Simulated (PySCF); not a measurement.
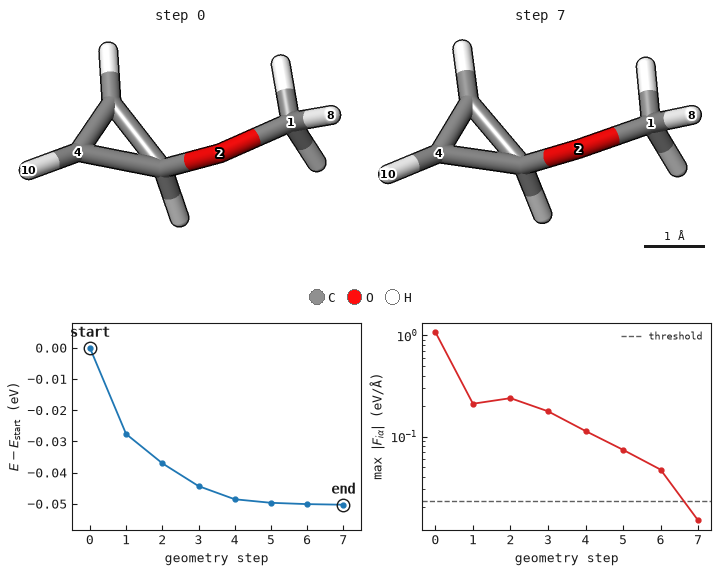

First and last geometry of a relaxation of C4H6O, with the history of the run. The picture is a stick view, seen at a tilt.

The start comes from GFN2-xTB.

Computed with PySCF, PBE0-D3(BJ)/def2-SVP geometry optimisation, gas phase. 

> What do the curves and the structures tell?

It converged. The atom that moves furthest after the best rigid fit is an H atom (0.11 Å). By element the largest moves are H 0.11 Å, O 0.08 Å, C 0.05 Å. Among the contacts that change: C–H 1.062 → 1.088 Å, C–H 1.092 → 1.106 Å, C–O 1.408 → 1.395 Å, C–C 1.486 → 1.473 Å. After 7 geometry steps the energy has fallen by 0.050 eV. The largest force component goes from 1.1 to 0.015 eV/Å. The run took roughly 25 core-seconds on a shared host.
